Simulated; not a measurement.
## Generalised stacking fault on (111) (glide set) of a GaP-AlP solid solution (72 atoms): a reference run and its variants

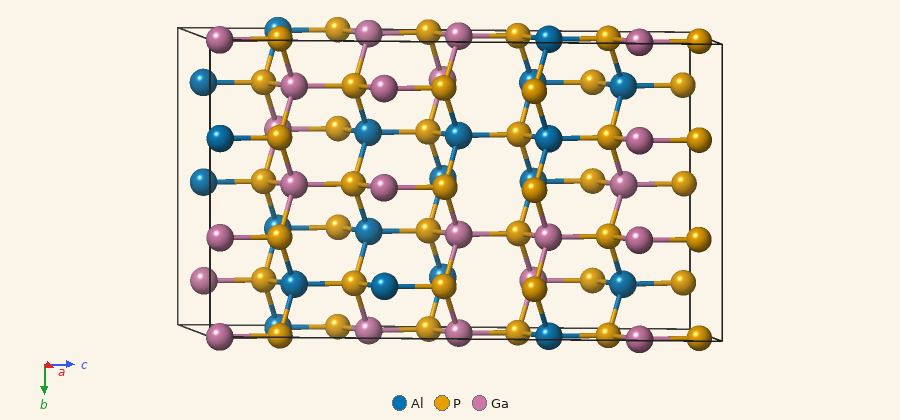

The cell (aluminium blue, phosphorus orange, gallium pink). Some periodic images of atoms are drawn too.

The cell holds 72 atoms: 18 Al, 36 P and 18 Ga. Its edges and angles: a = 6.683 Å, b = 11.576 Å, c = 20.062 Å, α = 90.0°, β = 72.2°, γ = 90.0°. It derives from GaP and AlP. Zinc-blende GaP lattice (a = 5.4569 Å, the value set for the mixture), cell with z along [111], 1 x 3 x 2 periods; the third cell vector is tilted by 0.917 of 1/2[11-2] and lengthened by 0.2 Å, so the cell holds one fault (glide set); displaced by a Gaussian of 0.01 Å; 18 of 36 Ga sites given to Al at random (lattice constant by Vegard's rule between GaP and AlP).

Geometry: as built.

Reference run: Kohn-Sham DFT, PBE, PAW (set soft_2), plane waves, cutoff 420 eV, k-mesh 2×1×1, fermi-dirac smearing of 0.05 eV.

- r.m.s. force component: 1.871 eV/Å
- pressure: 4.216 GPa
- gap (highest filled to lowest empty level): 0.668 eV
- SCF cycles: 8
- time: 45 s on 4 threads of Arm Neoverse V2, shared host

Q: Estimate how much each variant changes the results, and its time and memory.
- cutoff 200 eV
- cutoff 350 eV
- accuracy high
- support functions low
- functional RPBE
- dispersion D4
- Γ point alone

Each row is set against the plane-wave reference (Kohn-Sham DFT, PBE, PAW (set soft_2), plane waves; r.m.s. force component 1.87 eV/Å). Energies are set beside the reference only for runs with its functional, potentials and electron count. The program adds a Pulay correction for the finite basis to its stress, so pressure follows the cutoff otherwise than in a code without one. Times are for 4 threads of Arm Neoverse V2, shared host. The reference's time includes the DOS and grids, which some other runs skip.

```csv
run,"Δ force, r.m.s. (meV/Å)",share of r.m.s. force (%),Δ energy (meV/atom),Δ pressure (GPa),Δ gap (eV),cycles,time,host memory (GiB)
reference,-,-,-,-,-,8,45 s,4.5
cutoff 200 eV,48.6,2.60,2370,0.564,0.114,11,16 s,1.8
cutoff 350 eV,2.06,0.11,6.64,0.0384,9.0e-4,8,32 s,3.5
accuracy high,0.011,6.0e-4,0,0,1.0e-4,11,47 s,4.7
support functions low,0.36,0.0193,-0.875,0.0069,-5.0e-4,11,2 min,2.1
functional RPBE,35.4,1.89,-,1.89,0.0962,9,41 s,4.5
dispersion D4,3.54,0.189,-,-2.92,0,8,41 s,4.5
Γ point alone,111,5.92,-14.9,-0.527,0.0065,9,16 s,1.6
```

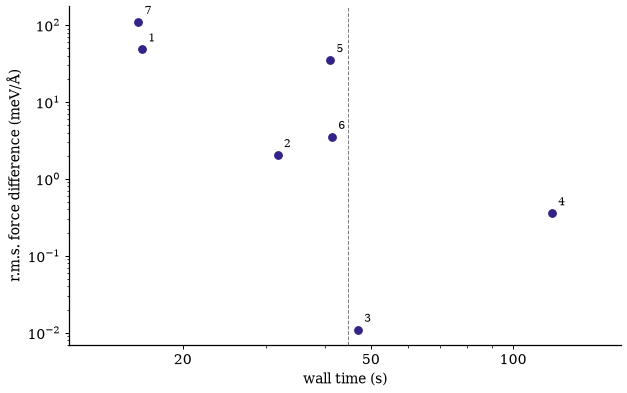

Force difference from the reference against wall time; the dashed line marks the reference's time. Points: 1 cutoff 200 eV; 2 cutoff 350 eV; 3 accuracy high; 4 support functions low; 5 functional RPBE; 6 dispersion D4; 7 Γ point alone.

Among the changes of functional, dispersion, potentials or spin set against this reference, functional RPBE moves the forces most, by 35 meV/Å r.m.s. (1.9 %). Among numerical settings the force difference runs from 0.011 meV/Å (accuracy high) to 111 meV/Å (Γ point alone). At 72 atoms the run with support functions low takes roughly 2.7 times the time of plane waves (whose run also made extra analyses, so the like-for-like ratio is larger), in 11 SCF cycles against 8. Differences between support functions and plane waves include what basis error the plane-wave run still has. 

[Logs are printed without paths, hosts, clocks, repeated set-up lines and the standing remarks that a program may print on its own settings, such as how far it seeks lower states.]

[Hosts, paths, dates, database ids (printed as entryN), source tags and the programs' standing remarks are cut or masked in the printed files.]
